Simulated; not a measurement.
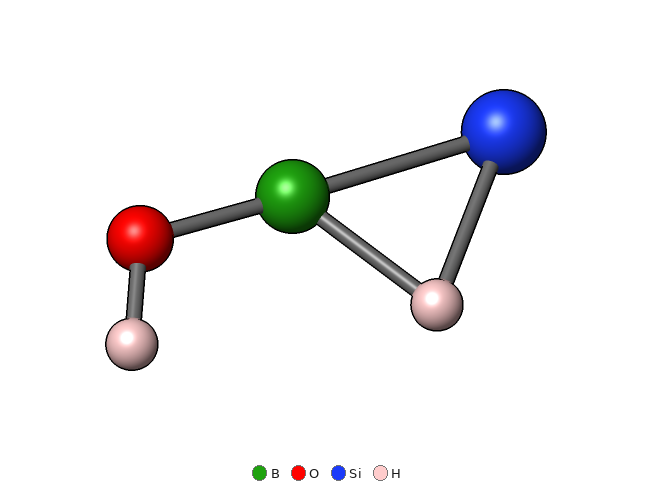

The species is neutral and a spin doublet. Computed geometry: PBE0-D4/def2-TZVP optimisation. No frequency run is at hand to confirm it as a minimum. Properties computed with UKS PBE0-D4/def2-TZVP.

What does the calculation give?

The species is BH2OSi.
- dipole moment: 2.44 D
- ⟨S²⟩ of the determinant: 0.756

Timing: the PBE0-D4/def2-TZVP run behind this (5 atoms in its input) took 19 s (wall time) on 2 threads of Intel Xeon Platinum 8259CL. The host was shared with other jobs. The program was a development build.
